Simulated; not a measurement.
# MgAlF5: which structure is lowest, part 3 of 4

2 trial structures of MgAlF5 are relaxed, then compared.

DFT PBE, scalar-relativistic, plane waves, PAW. The steps go on from the part before.

## (7) Coarse relaxation (candidate B)

Input file input.yaml:

```yaml
crystal:
  lattice:
    - [3.652139564, 0.0, 0.0]
    - [0.0, 3.652139564, 0.0]
    - [0.0, 0.0, 5.8634708466]
  atoms:
    - { symbol: Mg, position: [0.0, 0.0, 0.0] }
    - { symbol: Al, position: [0.0, 0.0, 0.5] }
    - { symbol: F, position: [0.5, 0.5, 0.0] }
    - { symbol: F, position: [0.5, 0.0, 0.30735] }
    - { symbol: F, position: [0.0, 0.5, 0.30735] }
    - { symbol: F, position: [0.5, 0.0, 0.69265] }
    - { symbol: F, position: [0.0, 0.5, 0.69265] }
basis:
  ecutwfc: 420
kpoints:
  mp_grid: { grid: [6, 6, 4] }
hamiltonian:
  xc: pbe
scf:
  occupations: { method: gaussian, width: 0.1 }
  lower_state_search: "off"
output:
  forces: true
  stress: true
  eigenvalues: true
relax:
  adjacent_minimum: "off"
  f_tol: 0.04
  max_steps: 70
  cell: { stress_tol: 0.4 }
```

Command:

```sh
$ dft run input.yaml --threads 1 --pin off --max-ram 2560MiB --backend cpu --events-out ev --progress --plain --runs-dir out
```

Output:

```text
Warning: RAYON_NUM_THREADS=1 ignored (pool sized by the plan → 1); use --threads N
Engine: dft, aarch64-unknown-linux-gnu
Pseudopotentials: kind: paw
Pseudopotential: Mg, paw, valence charge 10, recommended cutoff 420 eV (normal), Mg.paw
Pseudopotential: Al, paw, valence charge 3, recommended cutoff 420 eV (normal), Al.paw
Pseudopotential: F, paw, valence charge 7, recommended cutoff 420 eV (normal), F.paw
Functional definition: PBE
  parameter kappa = 0.804
  parameter beta = 0.06672455060314922
  exchange = pbe_x(kappa = kappa, mu = beta*pi^2/3)
  correlation = pbe_c(beta = beta)
Crystal: 7 atoms, lattice volume = 78.208 Å³
Basis set: ecut = 420 eV, 1515 PW (Γ), exchange–correlation on 50×50×80 points (8 copies of the dense FFT grid, shifted against one another)
Bands: 31, of which v1, the nominal top of the filled ones, is band 24 counted from 1 (23 counted from 0)
Symmetry: 16 space group operations
Space group: P4/mmm (ITA 123), of the structure as read, at distance tolerance 4.3e-5 Å
k-points: 30 of 144
Non-local potential: Mg, projectors of the file, l = 0: 3, l = 1: 2, l = 2: 1
Non-local potential: Al, projectors of the file, l = 0: 2, l = 1: 2, l = 2: 1
Non-local potential: F, projectors of the file, l = 0: 2, l = 1: 2, l = 2: 1
PAW form: soft (Blöchl's): semilocal exchange-correlation on the pseudo side does not see the compensation charge
PAW one-centre angular grid: Mg, 110 points (default); XC on 64 Gauss nodes
PAW one-centre angular grid: Al, 110 points (default); XC on 64 Gauss nodes
PAW one-centre angular grid: F, 110 points (default); XC on 64 Gauss nodes
Initial density: superposition of atomic densities (neutral atoms: chi_scale 0, normalization atom), corrected by the library's trained network
Initial wavefunctions: pseudopotential atomic-orbital guess
Functional: x = pbe(κ = 0.804, μ = 0.2195149727645171), c = pbe(β = 0.06672455060314922)
SCF iter   1: F=—  HF=-6506.799253 eV  |F-HF|=—  |Δ(HF+E_count)|=         —  Δρ=2.77e-3  dr2=3.94e-3  ethr=1.77e-3  ⟨swp⟩=6.1  Hψ=4271  notcnv=0  defer=14
preconditioner: auto → Resta (q_TF=auto, 2.515 Å⁻¹)  ε∞=3.8  [insulator: Δε(μ)=0.608 eV  Ē_g=15.884 eV  σ=0.100 eV  W_gap=1.00  n_scr=20 (ndim 8)  ℏωp=26.6 eV  f_vac=0.028  D(μ)=0.00/eV (n_scr^D=0)  ε∞_Penn≈3.8]
SCF iter   2: F=—  HF=-6506.799507 eV  |F-HF|=—  |Δ(HF+E_count)|=   2.53e-4  Δρ=1.47e-3  dr2=9.38e-4  ethr=8.20e-6  ⟨swp⟩=2.3  Hψ=1731  notcnv=0  defer=15
SCF iter   3: F=—  HF=-6506.799843 eV  |F-HF|=—  |Δ(HF+E_count)|=   3.36e-4  Δρ=6.30e-4  dr2=3.00e-4  ethr=1.95e-6  ⟨swp⟩=2.0  Hψ=1354  notcnv=0  defer=15
SCF iter   4: F=—  HF=-6506.799917 eV  |F-HF|=—  |Δ(HF+E_count)|=   7.48e-5  Δρ=1.44e-4  dr2=1.26e-5  ethr=6.25e-7  ⟨swp⟩=2.0  Hψ=1346  notcnv=0  defer=15
SCF iter   5: F=—  HF=-6506.799591 eV  |F-HF|=—  |Δ(HF+E_count)|=   3.26e-4  Δρ=5.73e-5  dr2=1.45e-6  ethr=2.62e-8  ⟨swp⟩=2.0  Hψ=1571  notcnv=0  defer=15
SCF iter   6: F=—  HF=-6506.799591 eV  |F-HF|=—  |Δ(HF+E_count)|=   2.43e-7  Δρ=1.97e-5  dr2=1.79e-7  ethr=3.03e-9  ⟨swp⟩=2.0  Hψ=1518  notcnv=0  defer=15
SCF iter   7: F=-6506.799591 eV  HF=-6506.799591 eV  |F-HF|=1.04e-8  |Δ(HF+E_count)|=   8.43e-8  Δρ=4.47e-6  dr2=1.25e-8  ethr=2.08e-10  ⟨swp⟩=8.6  Hψ=3934  notcnv=0
SCF 1 converged in 7 iterations: F = -6506.799591 eV  dr2 = 1.25e-8
relax step   1: F+E_penalty+E_count = -6506.79959135 eV  Δ(F+E_penalty+E_count) = +0.000e0 eV  max|allowed force component| = 1.250e-1 eV/Å  Δτ_max = 0.0000 Å  P = -14.509 GPa  Ω = 78.208 Å³  (7 SCF iters, dr2 threshold 1.00e-7 eV, accepted)
Crystal: 7 atoms, lattice volume = 73.839 Å³
Basis set: ecut = 420 eV, 1433 PW (Γ), exchange–correlation on 50×50×80 points (8 copies of the dense FFT grid, shifted against one another)
Initial density: handed on by an earlier stage of this run
Initial wavefunctions: those handed on with the density
iter 1 solved again at ethr=8.88e-5 eV; its pass at ethr=3.10e-3 eV (dr2=4.26e-2 eV) is discarded
SCF iter   1: F=—  HF=-6508.214535 eV  |F-HF|=—  |Δ(HF+E_count)|=         —  Δρ=1.13e-2  dr2=4.28e-2  ethr=8.88e-5  ⟨swp⟩=1.5  Hψ=5419  notcnv=0
preconditioner: auto → none  [insulator: Δε(μ)=2.012 eV  Ē_g=16.677 eV  σ=0.100 eV  W_gap=1.00  n_scr=16 (ndim 8)  ℏωp=27.3 eV  f_vac=0.019  D(μ)=0.00/eV (n_scr^D=0)  ε∞_Penn≈3.7]
SCF iter   2: F=—  HF=-6508.208213 eV  |F-HF|=—  |Δ(HF+E_count)|=   6.32e-3  Δρ=6.11e-3  dr2=1.04e-2  ethr=8.88e-5  ⟨swp⟩=2.2  Hψ=1632  notcnv=0
SCF iter   3: F=—  HF=-6508.207922 eV  |F-HF|=—  |Δ(HF+E_count)|=   2.92e-4  Δρ=3.06e-3  dr2=3.10e-3  ethr=2.18e-5  ⟨swp⟩=2.0  Hψ=1650  notcnv=0  defer=3
SCF iter   4: F=—  HF=-6508.207890 eV  |F-HF|=—  |Δ(HF+E_count)|=   3.12e-5  Δρ=7.26e-4  dr2=1.71e-4  ethr=6.45e-6  ⟨swp⟩=2.0  Hψ=1357  notcnv=0  defer=3
SCF iter   5: F=—  HF=-6508.207796 eV  |F-HF|=—  |Δ(HF+E_count)|=   9.48e-5  Δρ=2.63e-4  dr2=1.66e-5  ethr=3.56e-7  ⟨swp⟩=2.0  Hψ=1357  notcnv=0  defer=3
SCF iter   6: F=—  HF=-6508.207803 eV  |F-HF|=—  |Δ(HF+E_count)|=   7.02e-6  Δρ=6.05e-5  dr2=1.37e-6  ethr=3.45e-8  ⟨swp⟩=2.0  Hψ=1489  notcnv=0  defer=3
SCF iter   7: F=-6508.207804 eV  HF=-6508.207804 eV  |F-HF|=6.61e-8  |Δ(HF+E_count)|=   1.14e-6  Δρ=1.21e-5  dr2=5.46e-8  ethr=1.46e-9  ⟨swp⟩=7.9  Hψ=4055  notcnv=0
SCF 2 converged in 7 iterations: F = -6508.207804 eV  dr2 = 5.46e-8
relax step   2: F+E_penalty+E_count = -6508.20780373 eV  Δ(F+E_penalty+E_count) = -1.408e0 eV  max|allowed force component| = 8.392e-1 eV/Å  Δτ_max = 0.0005 Å  P = -11.678 GPa  Ω = 73.839 Å³  energy of the carried Pulay correction = +2.184e-2 eV  (7 SCF iters, dr2 threshold 7.00e-7 eV, accepted)
Crystal: 7 atoms, lattice volume = 67.563 Å³
Basis set: ecut = 420 eV, 1333 PW (Γ), exchange–correlation on 50×50×80 points (8 copies of the dense FFT grid, shifted against one another)
iter 1 solved again at ethr=1.98e-4 eV; its pass at ethr=3.10e-3 eV (dr2=9.51e-2 eV) is discarded
SCF iter   1: F=—  HF=-6509.008696 eV  |F-HF|=—  |Δ(HF+E_count)|=         —  Δρ=1.67e-2  dr2=9.55e-2  ethr=1.98e-4  ⟨swp⟩=1.8  Hψ=5261  notcnv=0
preconditioner: auto → none  [insulator: Δε(μ)=3.255 eV  Ē_g=17.937 eV  σ=0.100 eV  W_gap=1.00  n_scr=16 (ndim 8)  ℏωp=28.6 eV  f_vac=0.006  D(μ)=0.00/eV (n_scr^D=0)  ε∞_Penn≈3.5]
SCF iter   2: F=—  HF=-6508.982696 eV  |F-HF|=—  |Δ(HF+E_count)|=   2.60e-2  Δρ=5.86e-3  dr2=8.89e-3  ethr=1.98e-4  ⟨swp⟩=2.2  Hψ=1593  notcnv=0
SCF iter   3: F=—  HF=-6508.982839 eV  |F-HF|=—  |Δ(HF+E_count)|=   1.43e-4  Δρ=1.69e-3  dr2=5.48e-4  ethr=1.85e-5  ⟨swp⟩=2.1  Hψ=1771  notcnv=0
SCF iter   4: F=—  HF=-6508.983016 eV  |F-HF|=—  |Δ(HF+E_count)|=   1.77e-4  Δρ=2.24e-4  dr2=1.71e-5  ethr=1.14e-6  ⟨swp⟩=2.0  Hψ=1436  notcnv=0
SCF iter   5: F=—  HF=-6508.983022 eV  |F-HF|=—  |Δ(HF+E_count)|=   6.20e-6  Δρ=5.18e-5  dr2=1.22e-6  ethr=3.55e-8  ⟨swp⟩=2.0  Hψ=1367  notcnv=0
SCF iter   6: F=-6508.983023 eV  HF=-6508.983023 eV  |F-HF|=6.42e-8  |Δ(HF+E_count)|=   5.22e-7  Δρ=1.63e-5  dr2=1.42e-7  ethr=1.46e-9  ⟨swp⟩=7.8  Hψ=4209  notcnv=0
SCF 3 converged in 6 iterations: F = -6508.983023 eV  dr2 = 1.42e-7
relax step   3: F+E_penalty+E_count = -6508.98302258 eV  Δ(F+E_penalty+E_count) = -7.752e-1 eV  max|allowed force component| = 1.521e-2 eV/Å  Δτ_max = 0.0655 Å  P = -0.218 GPa  Ω = 67.563 Å³  energy of the carried Pulay correction = +5.552e-2 eV  (6 SCF iters, dr2 threshold 7.00e-7 eV, accepted)
[... 12 lines left out ...]
relax step   4: F+E_penalty+E_count = -6509.04553066 eV  Δ(F+E_penalty+E_count) = -6.251e-2 eV  max|allowed force component| = 5.428e-2 eV/Å  Δτ_max = 0.0229 Å  P = +0.998 GPa  Ω = 67.523 Å³  energy of the carried Pulay correction = +5.574e-2 eV  (6 SCF iters, dr2 threshold 7.00e-7 eV, accepted)
[... 10 lines left out ...]
relax step   5: F+E_penalty+E_count = -6509.04543949 eV  Δ(F+E_penalty+E_count) = +9.117e-5 eV  max|allowed force component| = 1.593e-2 eV/Å  Δτ_max = 0.0042 Å  P = -0.223 GPa  Ω = 68.000 Å³  energy of the carried Pulay correction = +5.308e-2 eV  (5 SCF iters, dr2 threshold 7.00e-7 eV, accepted)
[... 11 lines left out ...]
relax step   6: F+E_penalty+E_count = -6509.06598509 eV  Δ(F+E_penalty+E_count) = -2.055e-2 eV  max|allowed force component| = 1.884e-2 eV/Å  Δτ_max = 0.0000 Å  P = -0.034 GPa  Ω = 68.000 Å³  stress off target by 1.54e0 GPa  SCF on the basis re-selected at this cell (its energy is not comparable with the rows above)  (6 SCF iters)
[... 15 lines left out ...]
relax step   7: F+E_penalty+E_count = -6509.06821872 eV  Δ(F+E_penalty+E_count) = -2.234e-3 eV  max|allowed force component| = 1.734e-3 eV/Å  Δτ_max = 0.0060 Å  P = +0.023 GPa  Ω = 68.185 Å³  energy of the carried Pulay correction = -9.954e-4 eV  (6 SCF iters, dr2 threshold 7.00e-7 eV, accepted)
iter 1 solved again at ethr=1.49e-8 eV; its pass at ethr=3.10e-3 eV (dr2=7.16e-6 eV) is discarded
SCF iter   1: F=—  HF=-6509.069090 eV  |F-HF|=—  |Δ(HF+E_count)|=         —  Δρ=6.99e-5  dr2=3.67e-7  ethr=1.49e-8  ⟨swp⟩=3.1  Hψ=6882  notcnv=0
preconditioner: auto → none  [insulator: Δε(μ)=2.775 eV  Ē_g=17.942 eV  σ=0.100 eV  W_gap=1.00  n_scr=16 (ndim 8)  ℏωp=28.4 eV  f_vac=0.010  D(μ)=0.00/eV (n_scr^D=0)  ε∞_Penn≈3.5]
SCF iter   2: F=—  HF=-6509.068960 eV  |F-HF|=—  |Δ(HF+E_count)|=   1.31e-4  Δρ=3.38e-5  dr2=8.23e-8  ethr=7.65e-10  ⟨swp⟩=2.0  Hψ=1650  notcnv=0
SCF iter   3: F=—  HF=-6509.068962 eV  |F-HF|=—  |Δ(HF+E_count)|=   2.52e-6  Δρ=6.95e-6  dr2=8.70e-9  ethr=1.72e-10  ⟨swp⟩=2.0  Hψ=1479  notcnv=0
iter 4 did not close the SCF: its close was put off for the readings that it lacked (scf_convergence_deferred on its scf_iter line)
SCF iter   4: F=-6509.068962 eV  HF=-6509.068962 eV  |F-HF|=1.35e-9  |Δ(HF+E_count)|=   8.32e-8  Δρ=8.76e-7  dr2=9.09e-11  ethr=1.81e-11  ⟨swp⟩=2.0  Hψ=1432  notcnv=0
iter 5 did not close the SCF: its close was put off for the readings that it lacked (scf_convergence_deferred on its scf_iter line)
SCF iter   5: F=-6509.068962 eV  HF=-6509.068962 eV  |F-HF|=5.09e-11  |Δ(HF+E_count)|=   1.33e-9  Δρ=2.31e-7  dr2=9.32e-12  ethr=1.00e-12  ⟨swp⟩=2.0  Hψ=1473  notcnv=0
SCF iter   6: F=-6509.068962 eV  HF=-6509.068962 eV  |F-HF|=1.82e-12  |Δ(HF+E_count)|=  5.37e-11  Δρ=4.10e-8  dr2=3.49e-13  ethr=1.00e-12  ⟨swp⟩=1.5  Hψ=2029  notcnv=0
SCF 8 converged in 6 iterations: F = -6509.068962 eV  dr2 = 3.49e-13
relax step   8: F+E_penalty+E_count = -6509.06896219 eV  Δ(F+E_penalty+E_count) = -7.435e-4 eV  max|allowed force component| = 1.669e-3 eV/Å  Δτ_max = 0.0000 Å  P = +0.054 GPa  Ω = 68.185 Å³  stress off target by 1.76e-1 GPa  SCF on the basis re-selected at this cell (its energy is not comparable with the rows above)  (6 SCF iters)
basis re-selected at this cell: Δ(F+E_penalty+E_count) = -7.435e-4 eV, ΔP = +0.031 GPa vs the last step (what re-selecting the basis moved, of the pressure what is left beyond the Pulay correction that the steps carried, after the strain that the cell walked since its last selection, with what the two solves' SCF thresholds leave and, on support functions, any second-order correction that the steps lacked; it is no measure of the basis error at this ecutwfc). This SCF's stress stands 1.76e-1 GPa from its target on what of the cell is left free (relax.cell.stress_tol is 4.00e-1 GPa) and its largest allowed force component is 1.67e-3 eV/Å (relax.f_tol is 4.00e-2 eV/Å): within both
SCF converged after 6 iterations
Free energy (F): -6509.068962 eV
Harris-Foulkes:  -6509.068962 eV  (|F-HF|=1.82e-12)
Internal energy: -6509.068962 eV  (E = F + TS)
E sigma→0 (E₀):  -6509.068962 eV
Fermi energy:    6.798809 eV
--- Per-component energies (eV) ---
  E_band       = -462.509554
  E_kinetic    = 1141.584681
  E_local      = -4024.879121  (includes V_loc(G=0)·N_el)
  E_nonlocal   = 469.960240
  E_hartree    = 1448.870452
  E_xc         = -470.154817
  E_vxc        = -581.311977  (∫ρ·V_xc dr)
  E_paw        = -1764.080908  (= ΣΔE_a)
  E_vpaw       = -365.614798  (= ΣTr[D̂ρ^β])
  E_aug_tail   = 0.010540  (compensation charges beyond the density's cutoff)
  E_ewald      = -3310.380029
  E_smearing   = -0.000000  (= −TS)
  E_closure    = -0.000000  (closes the sum)
  Σ components = -6509.068962   (vs F -6509.068962, Δ=0.00e0)
--- Forces (eV/Å), atoms counted from 1 ---
  atom   1  Mg    -0.00000000    -0.00000000     0.00000000
  atom   2  Al    -0.00000000    -0.00000000     0.00000000
  atom   3  F      0.00000000     0.00000000     0.00000000
  atom   4  F      0.00000000     0.00000000    -0.00166930
  atom   5  F      0.00000000     0.00000000    -0.00166930
  atom   6  F      0.00000000     0.00000000     0.00166930
  atom   7  F      0.00000000     0.00000000     0.00166930
  max |Σ_I F_I| component: 5.20e-18 eV/Å
--- Stress (GPa, compression-positive) ---
       -0.006798       0.000000       0.000000
        0.000000      -0.006798       0.000000
        0.000000       0.000000       0.175777
  P = ⅓ Tr σ = 0.0541 GPa (0.541 kbar)
--- Band table (eV; the first three rows and the last of 30) ---
  k-point 0: bands = ["-70.1841", "-36.9632", "-36.9154", "-36.9154", "-17.8227", "-16.9317", "-16.3216", "-15.6032", "-15.0226", "-0.7676", "0.2386", "0.2386", "1.0515", "1.0515", "1.3572", "1.8668", "2.1100", "2.1100", "3.9228", "3.9447", "4.2747", "4.2747", "4.5547", "4.5547", "8.1837", "12.6078", "13.2250", "16.7062", "16.8912", "18.5951", "18.5951"]
  k-point 1: bands = ["-70.1841", "-36.9632", "-36.9154", "-36.9154", "-17.7906", "-17.0206", "-16.2626", "-15.6022", "-15.0238", "-0.8554", "0.2686", "0.2686", "0.9890", "0.9890", "1.6536", "1.8948", "2.1463", "2.1463", "3.5549", "3.9021", "4.2624", "4.2624", "4.5677", "4.5677", "8.6248", "11.5480", "14.3244", "16.7963", "16.9324", "18.2749", "18.6740"]
  k-point 2: bands = ["-70.1841", "-36.9632", "-36.9154", "-36.9154", "-17.7531", "-17.1050", "-16.2136", "-15.6013", "-15.0250", "-0.9327", "0.3030", "0.3030", "0.9236", "0.9236", "1.9238", "2.0695", "2.1793", "2.1793", "3.0754", "3.8581", "4.2502", "4.2502", "4.5794", "4.5794", "9.2212", "10.7496", "15.1767", "16.8131", "16.8890", "17.6455", "18.7702"]
  k-point 29: bands = ["-70.1828", "-36.9611", "-36.9261", "-36.9261", "-16.5490", "-16.5490", "-16.2173", "-15.9194", "-15.9194", "-2.4077", "-1.1745", "-0.0131", "0.7838", "0.7838", "0.8659", "0.8659", "1.1988", "3.2122", "3.6943", "3.6943", "3.8772", "4.2861", "5.1824", "5.4083", "11.8333", "13.8212", "16.1161", "16.1161", "16.6091", "17.3366", "17.3366"]
--- Relaxed structure (6 steps of the walk, 6 accepted, 2 SCFs on fresh bases) ---
  F+E_penalty+E_count = -6509.06896219 eV   max|allowed force component| = 1.669e-3 eV/Å   (the final SCF, on the basis selected at the relaxed cell)
  cell:  # Å, volume = 68.1851 Å³
    - [3.2560455430372106, 2.878344239500116e-34, 0.0]
    - [2.878344239500116e-34, 3.2560455430372106, 0.0]
    - [0.0, 0.0, 6.431446681077794]
  atoms:
    - { symbol: Mg, position: [-4.603215199015749e-35, 5.238116064726247e-36, -2.5622954020259315e-19] }
    - { symbol: Al, position: [1.288193992884222e-35, 1.0181955946040908e-35, 0.5] }
    - { symbol: F, position: [0.5, 0.5, -2.5622954020259315e-19] }
    - { symbol: F, position: [0.5, -1.906909668507083e-35, 0.3226517116203971] }
    - { symbol: F, position: [4.604686579932805e-35, 0.5, 0.3226517116203971] }
    - { symbol: F, position: [0.5, -2.5248896536714157e-35, 0.6773482883796029] }
    - { symbol: F, position: [4.5583380810454816e-35, 0.5, 0.6773482883796029] }
```

Run time: 36 s. Hardware: 1 thread of Arm Neoverse V1, shared host; peak memory 0.35 GiB.

Step by step:

| step | E - E(step 1) (eV/cell) | largest force component (eV/Å) | pressure (GPa) | volume (Å³) |
| --- | --- | --- | --- | --- |
| 1 | 0.0000 | 0.1250 | -14.51 | 78.21 |
| 2 | -1.4082 | 0.8392 | -11.68 | 73.84 |
| 3 | -2.1834 | 0.0152 | -0.22 | 67.56 |
| 4 | -2.2459 | 0.0543 | 1.00 | 67.52 |
| 5 | -2.2458 | 0.0159 | -0.22 | 68.00 |
| 6 | -2.2664 | 0.0188 | -0.03 | 68.00 |
| 7 | -2.2686 | 0.0017 | 0.02 | 68.19 |
| 8 | -2.2694 | 0.0017 | 0.05 | 68.19 |

Step 1 is the start. Steps 6, 8 each repeat the geometry before them on a plane-wave basis chosen anew, so the energy can jump there without any move.

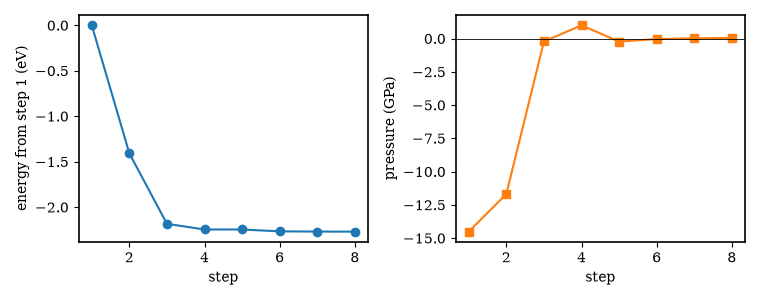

Energy and pressure along the relaxation.

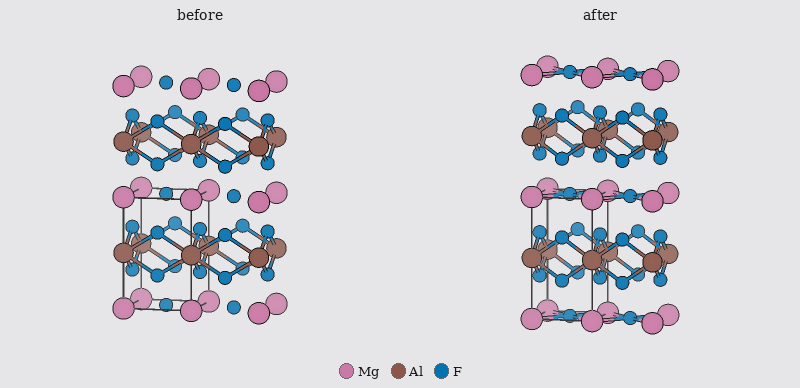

The structure before (left) and after (right) the relaxation, drawn at the same scale.

|  | before | after | change |
| --- | --- | --- | --- |
| a (Å) | 3.652 | 3.256 | -10.8 % |
| b (Å) | 3.652 | 3.256 | -10.8 % |
| c (Å) | 5.863 | 6.431 | +9.7 % |
| volume (Å³/atom) | 11.17 | 9.74 | -12.8 % |
| shortest distance (Å) | 2.147 | 1.988 | -7.4 % |
| space group (0.01 Å) | P4/mmm | P4/mmm | same |

The run keeps the 16 symmetry operations of the start, so it could not have lowered the symmetry.

(Continued in part 4 of 4.)
